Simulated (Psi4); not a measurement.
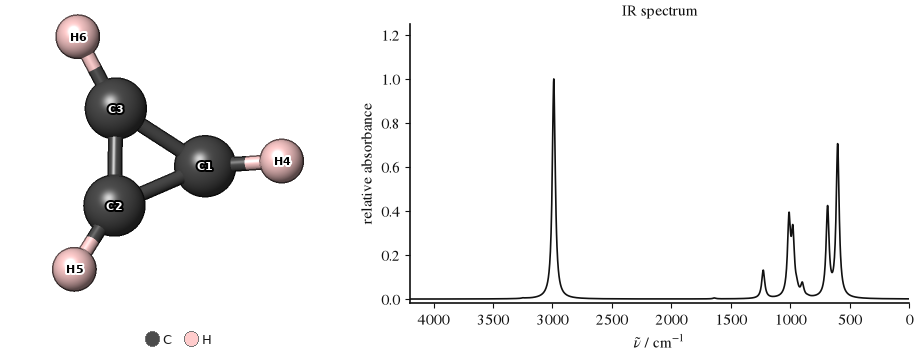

Infrared spectrum of C₃H₃, SMILES [CH]1C=C1, doublet. Unscaled harmonic wavenumbers and double-harmonic intensities, TPSS/cc-pVDZ in Psi4 1.11, at a geometry relaxed at this level, isolated molecule. Lorentzian lines of 30 cm⁻¹ full width. Close modes add up in the curve.

Which is the highest mode?

3247.3 cm⁻¹ (0.2 km/mol), a very weak line.

Which lines are the most intense?

2989.1 cm⁻¹ (77.0 km/mol), 603.2 cm⁻¹ (53.3 km/mol) and 688.0 cm⁻¹ (30.9 km/mol).

List the modes.

```csv
cm⁻¹,km/mol
603.2,53.3
688.0,30.9
854.4,0.2
900.3,4.3
946.2,2.0
979.5,20.7
1012.1,26.4
1228.8,9.9
1638.9,0.3
2989.1,77.0
3199.7,0.0
3247.3,0.2
```

Caveats: double-zeta basis.

Run time: the Psi4 run behind this (6 atoms in its input) took 11 min on one thread of Intel Xeon Platinum 8259CL (Skylake/Cascade Lake). Command: `psi4 -i job.inp -o job.out -n 1`. The host was shared with other jobs.
